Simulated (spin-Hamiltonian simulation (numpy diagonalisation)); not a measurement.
# Fe³⁺: spin levels against field

Levels of a spin Hamiltonian for Fe³⁺ with the field along z. Spin S = 5/2; g = 2.0090, 2.0094 and 2.0112 along x, y and z; D = 4760 MHz; a cubic term a = 375 MHz.

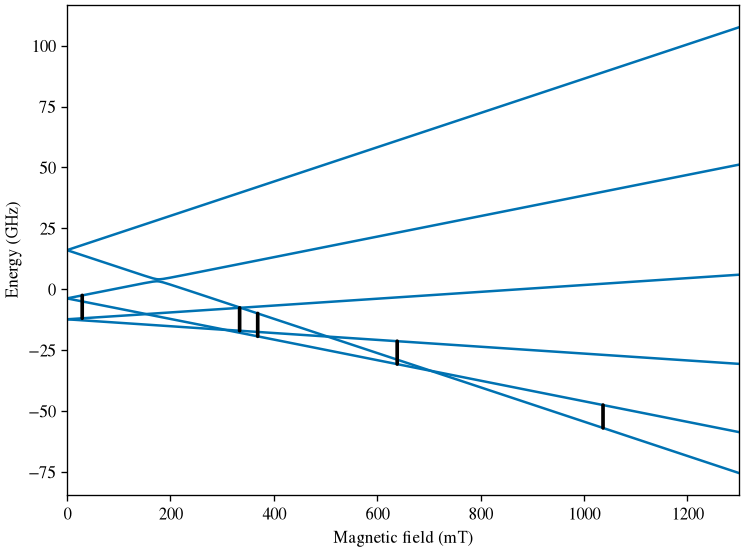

The diagram has 6 levels: 2S + 1 = 6 for the electron spin; the nucleus is left out. At zero field they fall into three groups between 0 and 28400 MHz above the lowest. The splitting is the zero-field splitting of the electron spin. Short strokes mark the allowed transitions at 9.4 GHz: 29.4 mT, 333.9 mT, 368.9 mT, 638.8 mT and 1037.0 mT. Several levels cross or nearly cross as the Zeeman energy overtakes the zero-field splitting.

Values given without a source come from calculations.
